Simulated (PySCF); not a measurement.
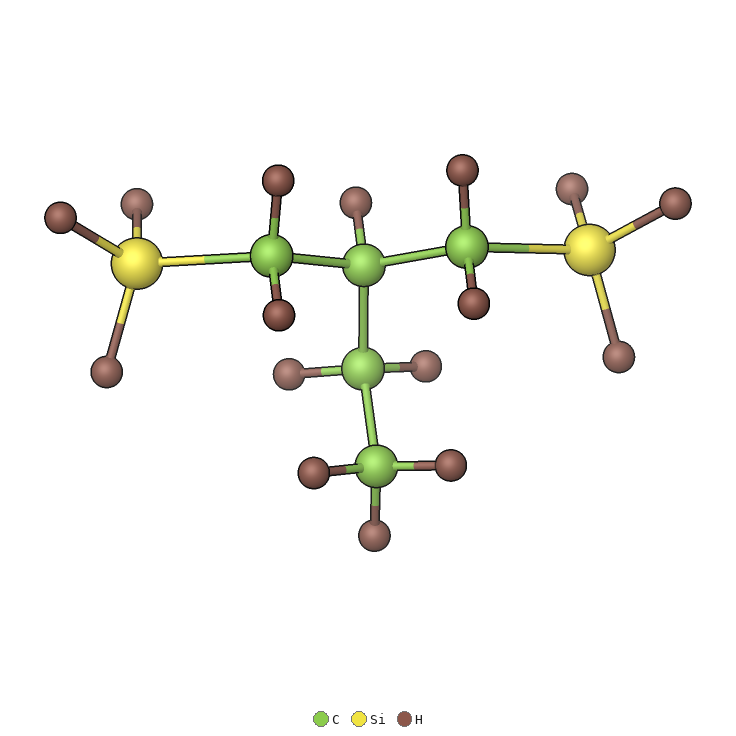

The geometry was computed by an optimisation with GFN2-xTB. No frequency run is at hand to confirm it as a minimum. Properties computed with PBE0/pcSseg-1, gas phase (PySCF 2.14.0).

What is the dipole moment?

Answer. 0.50 D.

Estimate the HOMO energy (Kohn–Sham orbital).

Answer. −8.14 eV.

What is the LUMO energy (Kohn–Sham orbital)?

Answer. 0.70 eV.

The geometry is semi-empirical. Around Si such bond lengths and angles can be off by a tenth of an ångström or more and by several degrees, and values that hang on the shape move with them.

Timing: the PBE0/pcSseg-1 NMR shielding run behind this (23 atoms in its input) took 33 s of wall time on one thread of Arm Neoverse V2, with a peak memory of 0.96 GiB. The host was shared with other jobs.
